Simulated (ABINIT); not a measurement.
**Run report: NiMoIrPdW, fields calculation (part 1 of 4)**

The run: fields calculation of NiMoIrPdW (I4mm, 5 atoms in the cell). Method and program: Kohn-Sham DFT of a periodic cell, PBE, unnamed-code PAW PBE generated set soft_1, frozen core, spin-polarised (ABINIT 10.8.3).

The structure was built on a prototype by a generator; it need not be a known phase.

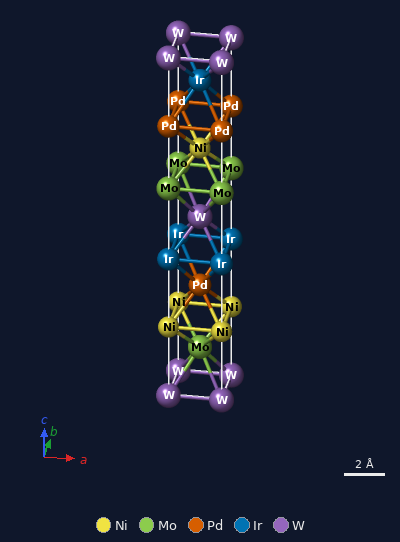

The input geometry (ball-and-stick view of the cell 2 times as large as that of the calculation, set on its symmetry axes, seen at an oblique angle). An atom can appear more than once, as a periodic image.

## Input file
```
# Pseudopotentials
pp_dirpath "./"
pseudos "Ni.GGA_PBE-dft_soft_1.xml, Mo.GGA_PBE-dft_soft_1.xml, Pd.GGA_PBE-dft_soft_1.xml, Ir.GGA_PBE-dft_soft_1.xml, W.GGA_PBE-dft_soft_1.xml"

# Structure
acell 3*1.0 Angstrom
rprim
    -1.3700400000     1.3700400000     9.7164700000
     1.3700400000    -1.3700400000     9.7164700000
     1.3700400000     1.3700400000    -9.7164700000
ntypat 5
znucl 28 42 46 77 74
natom 5
typat 1 2 3 4 5
xcart
     0.0000000000     0.0000000000     3.8597705428
     0.0000000000     0.0000000000    11.8389357068
     0.0000000000     0.0000000000    15.4122647140
     0.0000000000     0.0000000000     7.7622935536
     0.0000000000     0.0000000000    19.3484067110 Angstrom

# Plane-wave basis
ecut 419.055348 eV
pawecutdg 30.8
pawxcdev 0
pawovlp 30

# k points
kptopt 1
ngkpt 9 9 9
nshiftk 1
shiftk 0.0 0.0 0.0

# Exchange and correlation
ixc 11

# Bands and occupations
nband 50
occopt 3
tsmear 0.00183747

# Spin
nsppol 2
spinat
     0.0000000000     0.0000000000     1.0000000000
     0.0000000000     0.0000000000     1.0000000000
     0.0000000000     0.0000000000     0.0000000000
     0.0000000000     0.0000000000     0.6000000000
     0.0000000000     0.0000000000     0.0000000000

# SCF cycle
nstep 100
tolvrs 1.0e-9

# Output
iomode 3
prtwf 0
prteig 0
prtebands 0
prtden 1
prtvha 1
prtvclmb 1
prtpot 1
```

Hardware: 4 threads of Arm Neoverse V1, 24 GiB of memory available, shared host.

Command:
```bash
mpirun --bind-to none -np 4 abinit run.abi > log 2>&1
```

## What the program printed
```
.Version 10.8.3 of ABINIT
 Symmetries : space group I4 m m (#107); Bravais tI (body-center tetrag.)
================================================================================
 Values of the parameters that define the memory need of the present run
     intxc =       0    ionmov =       0      iscf =      17    lmnmax =      31
     lnmax =       9     mgfft =      72  mpssoang =       4    mqgrid =    3001
     natom =       5  nloc_mem =       2    nspden =       2   nspinor =       1
    nsppol =       2      nsym =       8    n1xccc =       1    ntypat =       5
    occopt =       3   xclevel =       2
       mpw =        1456          nfft =      373248          nkpt =          75
Pmy_natom=         2
 PAW method is used; the additional fine FFT grid is defined by:
   mgfftf=        96    nfftf =    884736
================================================================================
================================================================================

--------------------------------------------------------------------------------
------------- Echo of variables that govern the present computation ------------
--------------------------------------------------------------------------------
 -outvars: echo values of preprocessed input variables --------
            acell      1.8897261259E+00  1.8897261259E+00  1.8897261259E+00 Bohr
              amu      5.86900000E+01  9.59400000E+01  1.06420000E+02
                       1.92220000E+02  1.83850000E+02
             ecut      1.54000000E+01 Hartree
                       outvar_i_n : Printing only first  50 k-points.
              ixc          11
                       outvar_i_n : Printing only first  50 k-points.
         kptrlatt        9    0    0      0    9    0      0    0    9
          kptrlen      4.66020069E+01
            natom           5
            nband          50
            ngfft          72      72      72
          ngfftdg          96      96      96
             nkpt          75
           nspden           2
           nsppol           2
            nstep         100
             nsym           8
           ntypat           5
                       prtocc : prtvol=0, do not print more k-points.
                       1.000000  1.000000  1.000000  1.000000  1.000000  1.000000
                       1.000000  1.000000  1.000000  1.000000  1.000000  1.000000
                       1.000000  1.000000  1.000000  1.000000  1.000000  1.000000
                       1.000000  1.000000  1.000000  1.000000  1.000000  1.000000
                       1.000000  1.000000  1.000000  1.000000  1.000000  1.000000
                       1.000000  1.000000  1.000000  1.000000  1.000000  1.000000
                       1.000000  1.000000  1.000000  1.000000  1.000000  0.000000
                       0.000000  0.000000  0.000000  0.000000  0.000000  0.000000
                       0.000000  0.000000
                       1.000000  1.000000  1.000000  1.000000  1.000000  1.000000
                       1.000000  1.000000  1.000000  1.000000  1.000000  1.000000
                       1.000000  1.000000  1.000000  1.000000  1.000000  1.000000
                       1.000000  1.000000  1.000000  1.000000  1.000000  1.000000
                       1.000000  1.000000  1.000000  1.000000  1.000000  1.000000
                       1.000000  1.000000  1.000000  1.000000  1.000000  1.000000
                       1.000000  1.000000  1.000000  1.000000  1.000000  0.000000
                       0.000000  0.000000  0.000000  0.000000  0.000000  0.000000
                       0.000000  0.000000
                       1.000000  1.000000  1.000000  1.000000  1.000000  1.000000
                       1.000000  1.000000  1.000000  1.000000  1.000000  1.000000
                       1.000000  1.000000  1.000000  1.000000  1.000000  1.000000
                       1.000000  1.000000  1.000000  1.000000  1.000000  1.000000
                       1.000000  1.000000  1.000000  1.000000  1.000000  1.000000
                       1.000000  1.000000  1.000000  1.000000  1.000000  1.000000
                       1.000000  1.000000  1.000000  1.000000  1.000000  0.000000
                       0.000000  0.000000  0.000000  0.000000  0.000000  0.000000
                       0.000000  0.000000
                       1.000000  1.000000  1.000000  1.000000  1.000000  1.000000
                       1.000000  1.000000  1.000000  1.000000  1.000000  1.000000
                       1.000000  1.000000  1.000000  1.000000  1.000000  1.000000
                       1.000000  1.000000  1.000000  1.000000  1.000000  1.000000
                       1.000000  1.000000  1.000000  1.000000  1.000000  1.000000
                       1.000000  1.000000  1.000000  1.000000  1.000000  1.000000
                       1.000000  1.000000  1.000000  1.000000  1.000000  0.000000
                       0.000000  0.000000  0.000000  0.000000  0.000000  0.000000
                       0.000000  0.000000
                       1.000000  1.000000  1.000000  1.000000  1.000000  1.000000
                       1.000000  1.000000  1.000000  1.000000  1.000000  1.000000
                       1.000000  1.000000  1.000000  1.000000  1.000000  1.000000
                       1.000000  1.000000  1.000000  1.000000  1.000000  1.000000
                       1.000000  1.000000  1.000000  1.000000  1.000000  1.000000
                       1.000000  1.000000  1.000000  1.000000  1.000000  1.000000
                       1.000000  1.000000  1.000000  1.000000  1.000000  0.000000
                       0.000000  0.000000  0.000000  0.000000  0.000000  0.000000
                       0.000000  0.000000
                       1.000000  1.000000  1.000000  1.000000  1.000000  1.000000
                       1.000000  1.000000  1.000000  1.000000  1.000000  1.000000
                       1.000000  1.000000  1.000000  1.000000  1.000000  1.000000
                       1.000000  1.000000  1.000000  1.000000  1.000000  1.000000
                       1.000000  1.000000  1.000000  1.000000  1.000000  1.000000
                       1.000000  1.000000  1.000000  1.000000  1.000000  1.000000
                       1.000000  1.000000  1.000000  1.000000  1.000000  0.000000
                       0.000000  0.000000  0.000000  0.000000  0.000000  0.000000
                       0.000000  0.000000
                       1.000000  1.000000  1.000000  1.000000  1.000000  1.000000
                       1.000000  1.000000  1.000000  1.000000  1.000000  1.000000
                       1.000000  1.000000  1.000000  1.000000  1.000000  1.000000
                       1.000000  1.000000  1.000000  1.000000  1.000000  1.000000
                       1.000000  1.000000  1.000000  1.000000  1.000000  1.000000
                       1.000000  1.000000  1.000000  1.000000  1.000000  1.000000
                       1.000000  1.000000  1.000000  1.000000  1.000000  0.000000
                       0.000000  0.000000  0.000000  0.000000  0.000000  0.000000
                       0.000000  0.000000
                       1.000000  1.000000  1.000000  1.000000  1.000000  1.000000
                       1.000000  1.000000  1.000000  1.000000  1.000000  1.000000
                       1.000000  1.000000  1.000000  1.000000  1.000000  1.000000
                       1.000000  1.000000  1.000000  1.000000  1.000000  1.000000
                       1.000000  1.000000  1.000000  1.000000  1.000000  1.000000
                       1.000000  1.000000  1.000000  1.000000  1.000000  1.000000
                       1.000000  1.000000  1.000000  1.000000  1.000000  0.000000
                       0.000000  0.000000  0.000000  0.000000  0.000000  0.000000
                       0.000000  0.000000
                       1.000000  1.000000  1.000000  1.000000  1.000000  1.000000
                       1.000000  1.000000  1.000000  1.000000  1.000000  1.000000
                       1.000000  1.000000  1.000000  1.000000  1.000000  1.000000
                       1.000000  1.000000  1.000000  1.000000  1.000000  1.000000
                       1.000000  1.000000  1.000000  1.000000  1.000000  1.000000
                       1.000000  1.000000  1.000000  1.000000  1.000000  1.000000
                       1.000000  1.000000  1.000000  1.000000  1.000000  0.000000
                       0.000000  0.000000  0.000000  0.000000  0.000000  0.000000
                       0.000000  0.000000
                       1.000000  1.000000  1.000000  1.000000  1.000000  1.000000
                       1.000000  1.000000  1.000000  1.000000  1.000000  1.000000
                       1.000000  1.000000  1.000000  1.000000  1.000000  1.000000
                       1.000000  1.000000  1.000000  1.000000  1.000000  1.000000
                       1.000000  1.000000  1.000000  1.000000  1.000000  1.000000
                       1.000000  1.000000  1.000000  1.000000  1.000000  1.000000
                       1.000000  1.000000  1.000000  1.000000  1.000000  0.000000
                       0.000000  0.000000  0.000000  0.000000  0.000000  0.000000
                       0.000000  0.000000
                       1.000000  1.000000  1.000000  1.000000  1.000000  1.000000
                       1.000000  1.000000  1.000000  1.000000  1.000000  1.000000
                       1.000000  1.000000  1.000000  1.000000  1.000000  1.000000
                       1.000000  1.000000  1.000000  1.000000  1.000000  1.000000
                       1.000000  1.000000  1.000000  1.000000  1.000000  1.000000
                       1.000000  1.000000  1.000000  1.000000  1.000000  1.000000
                       1.000000  1.000000  1.000000  1.000000  1.000000  0.000000
                       0.000000  0.000000  0.000000  0.000000  0.000000  0.000000
                       0.000000  0.000000
                       1.000000  1.000000  1.000000  1.000000  1.000000  1.000000
                       1.000000  1.000000  1.000000  1.000000  1.000000  1.000000
                       1.000000  1.000000  1.000000  1.000000  1.000000  1.000000
                       1.000000  1.000000  1.000000  1.000000  1.000000  1.000000
                       1.000000  1.000000  1.000000  1.000000  1.000000  1.000000
                       1.000000  1.000000  1.000000  1.000000  1.000000  1.000000
                       1.000000  1.000000  1.000000  1.000000  1.000000  0.000000
                       0.000000  0.000000  0.000000  0.000000  0.000000  0.000000
                       0.000000  0.000000
                       1.000000  1.000000  1.000000  1.000000  1.000000  1.000000
                       1.000000  1.000000  1.000000  1.000000  1.000000  1.000000
                       1.000000  1.000000  1.000000  1.000000  1.000000  1.000000
                       1.000000  1.000000  1.000000  1.000000  1.000000  1.000000
                       1.000000  1.000000  1.000000  1.000000  1.000000  1.000000
                       1.000000  1.000000  1.000000  1.000000  1.000000  1.000000
                       1.000000  1.000000  1.000000  1.000000  1.000000  0.000000
                       0.000000  0.000000  0.000000  0.000000  0.000000  0.000000
                       0.000000  0.000000
                       1.000000  1.000000  1.000000  1.000000  1.000000  1.000000
                       1.000000  1.000000  1.000000  1.000000  1.000000  1.000000
                       1.000000  1.000000  1.000000  1.000000  1.000000  1.000000
                       1.000000  1.000000  1.000000  1.000000  1.000000  1.000000
                       1.000000  1.000000  1.000000  1.000000  1.000000  1.000000
                       1.000000  1.000000  1.000000  1.000000  1.000000  1.000000
                       1.000000  1.000000  1.000000  1.000000  1.000000  0.000000
                       0.000000  0.000000  0.000000  0.000000  0.000000  0.000000
                       0.000000  0.000000
                       1.000000  1.000000  1.000000  1.000000  1.000000  1.000000
                       1.000000  1.000000  1.000000  1.000000  1.000000  1.000000
                       1.000000  1.000000  1.000000  1.000000  1.000000  1.000000
                       1.000000  1.000000  1.000000  1.000000  1.000000  1.000000
                       1.000000  1.000000  1.000000  1.000000  1.000000  1.000000
                       1.000000  1.000000  1.000000  1.000000  1.000000  1.000000
                       1.000000  1.000000  1.000000  1.000000  1.000000  0.000000
                       0.000000  0.000000  0.000000  0.000000  0.000000  0.000000
                       0.000000  0.000000
                       1.000000  1.000000  1.000000  1.000000  1.000000  1.000000
                       1.000000  1.000000  1.000000  1.000000  1.000000  1.000000
                       1.000000  1.000000  1.000000  1.000000  1.000000  1.000000
                       1.000000  1.000000  1.000000  1.000000  1.000000  1.000000
                       1.000000  1.000000  1.000000  1.000000  1.000000  1.000000
                       1.000000  1.000000  1.000000  1.000000  1.000000  1.000000
                       1.000000  1.000000  1.000000  1.000000  1.000000  0.000000
                       0.000000  0.000000  0.000000  0.000000  0.000000  0.000000
                       0.000000  0.000000
                       1.000000  1.000000  1.000000  1.000000  1.000000  1.000000
                       1.000000  1.000000  1.000000  1.000000  1.000000  1.000000
                       1.000000  1.000000  1.000000  1.000000  1.000000  1.000000
                       1.000000  1.000000  1.000000  1.000000  1.000000  1.000000
                       1.000000  1.000000  1.000000  1.000000  1.000000  1.000000
                       1.000000  1.000000  1.000000  1.000000  1.000000  1.000000
                       1.000000  1.000000  1.000000  1.000000  1.000000  0.000000
                       0.000000  0.000000  0.000000  0.000000  0.000000  0.000000
                       0.000000  0.000000
                       1.000000  1.000000  1.000000  1.000000  1.000000  1.000000
                       1.000000  1.000000  1.000000  1.000000  1.000000  1.000000
                       1.000000  1.000000  1.000000  1.000000  1.000000  1.000000
                       1.000000  1.000000  1.000000  1.000000  1.000000  1.000000
                       1.000000  1.000000  1.000000  1.000000  1.000000  1.000000
                       1.000000  1.000000  1.000000  1.000000  1.000000  1.000000
                       1.000000  1.000000  1.000000  1.000000  1.000000  0.000000
                       0.000000  0.000000  0.000000  0.000000  0.000000  0.000000
                       0.000000  0.000000
                       1.000000  1.000000  1.000000  1.000000  1.000000  1.000000
                       1.000000  1.000000  1.000000  1.000000  1.000000  1.000000
                       1.000000  1.000000  1.000000  1.000000  1.000000  1.000000
                       1.000000  1.000000  1.000000  1.000000  1.000000  1.000000
                       1.000000  1.000000  1.000000  1.000000  1.000000  1.000000
                       1.000000  1.000000  1.000000  1.000000  1.000000  1.000000
                       1.000000  1.000000  1.000000  1.000000  1.000000  0.000000
                       0.000000  0.000000  0.000000  0.000000  0.000000  0.000000
                       0.000000  0.000000
                       1.000000  1.000000  1.000000  1.000000  1.000000  1.000000
                       1.000000  1.000000  1.000000  1.000000  1.000000  1.000000
                       1.000000  1.000000  1.000000  1.000000  1.000000  1.000000
                       1.000000  1.000000  1.000000  1.000000  1.000000  1.000000
                       1.000000  1.000000  1.000000  1.000000  1.000000  1.000000
                       1.000000  1.000000  1.000000  1.000000  1.000000  1.000000
                       1.000000  1.000000  1.000000  1.000000  1.000000  0.000000
                       0.000000  0.000000  0.000000  0.000000  0.000000  0.000000
                       0.000000  0.000000
                       1.000000  1.000000  1.000000  1.000000  1.000000  1.000000
                       1.000000  1.000000  1.000000  1.000000  1.000000  1.000000
                       1.000000  1.000000  1.000000  1.000000  1.000000  1.000000
                       1.000000  1.000000  1.000000  1.000000  1.000000  1.000000
                       1.000000  1.000000  1.000000  1.000000  1.000000  1.000000
                       1.000000  1.000000  1.000000  1.000000  1.000000  1.000000
                       1.000000  1.000000  1.000000  1.000000  1.000000  0.000000
                       0.000000  0.000000  0.000000  0.000000  0.000000  0.000000
                       0.000000  0.000000
                       1.000000  1.000000  1.000000  1.000000  1.000000  1.000000
                       1.000000  1.000000  1.000000  1.000000  1.000000  1.000000
                       1.000000  1.000000  1.000000  1.000000  1.000000  1.000000
                       1.000000  1.000000  1.000000  1.000000  1.000000  1.000000
                       1.000000  1.000000  1.000000  1.000000  1.000000  1.000000
                       1.000000  1.000000  1.000000  1.000000  1.000000  1.000000
                       1.000000  1.000000  1.000000  1.000000  1.000000  0.000000
                       0.000000  0.000000  0.000000  0.000000  0.000000  0.000000
                       0.000000  0.000000
                       1.000000  1.000000  1.000000  1.000000  1.000000  1.000000
                       1.000000  1.000000  1.000000  1.000000  1.000000  1.000000
                       1.000000  1.000000  1.000000  1.000000  1.000000  1.000000
                       1.000000  1.000000  1.000000  1.000000  1.000000  1.000000
                       1.000000  1.000000  1.000000  1.000000  1.000000  1.000000
                       1.000000  1.000000  1.000000  1.000000  1.000000  1.000000
                       1.000000  1.000000  1.000000  1.000000  1.000000  0.000000
                       0.000000  0.000000  0.000000  0.000000  0.000000  0.000000
                       0.000000  0.000000
                       1.000000  1.000000  1.000000  1.000000  1.000000  1.000000
                       1.000000  1.000000  1.000000  1.000000  1.000000  1.000000
                       1.000000  1.000000  1.000000  1.000000  1.000000  1.000000
                       1.000000  1.000000  1.000000  1.000000  1.000000  1.000000
                       1.000000  1.000000  1.000000  1.000000  1.000000  1.000000
                       1.000000  1.000000  1.000000  1.000000  1.000000  1.000000
                       1.000000  1.000000  1.000000  1.000000  1.000000  0.000000
                       0.000000  0.000000  0.000000  0.000000  0.000000  0.000000
```

Timing: the ABINIT run behind this (5 atoms in its input) took 61 min on 4 MPI ranks of Arm Neoverse V1. The machine was shared with other jobs.
